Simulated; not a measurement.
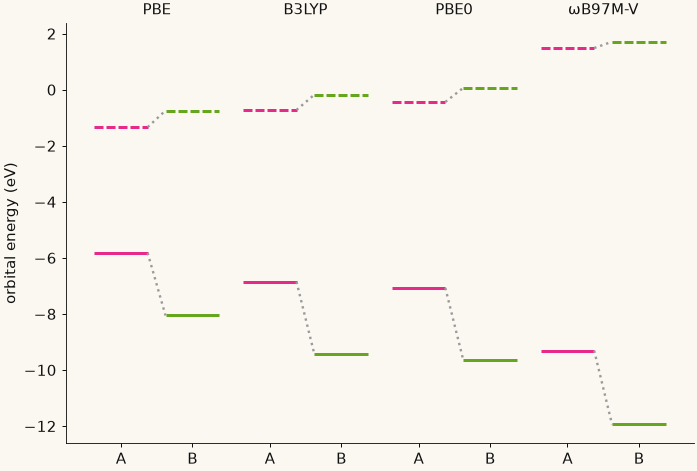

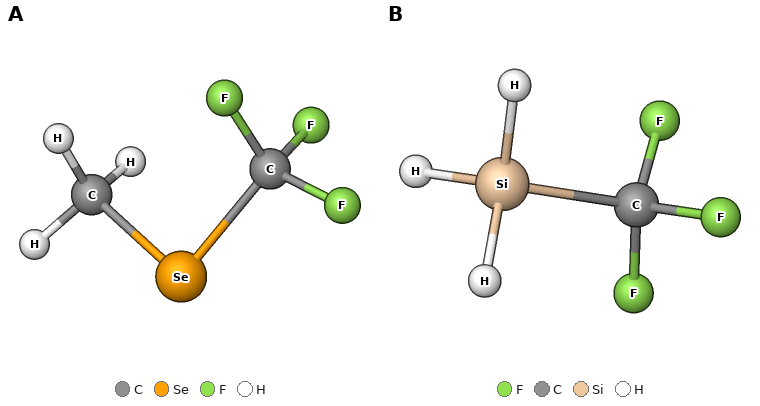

One change: A, C₂H₃F₃Se (SMILES C[Se]C(F)(F)F), becomes B, CH₃F₃Si (SMILES FC(F)(F)[SiH3]). CH₃Se (bound through Se) on C is replaced by SiH₃. HOMO (solid) and LUMO (dashed) computed in def2-TZVPP at PBE0-D4/def2-TZVP geometries, both minima by their frequencies, gas phase. Empty levels above zero depend strongly on the basis.

Question: What does the change do to HOMO and LUMO?

Answer: PBE: the HOMO falls by 2.23 eV, the LUMO rises by 0.59 eV, and the separation goes from 4.49 to 7.31 eV. B3LYP: the HOMO falls by 2.58 eV, the LUMO rises by 0.55 eV, and the separation goes from 6.13 to 9.26 eV. PBE0: the HOMO falls by 2.56 eV, the LUMO rises by 0.50 eV, and the separation goes from 6.64 to 9.70 eV. ωB97M-V: the HOMO falls by 2.63 eV, the LUMO rises by 0.22 eV, and the separation goes from 10.79 to 13.65 eV.

Question: Do the functionals agree on the effect?

Answer: They agree on the direction for both levels; the HOMO shift lies between −2.63 and −2.23 eV and the LUMO shift between 0.22 and 0.59 eV, while the separations themselves differ by up to 6.3 eV between functionals.
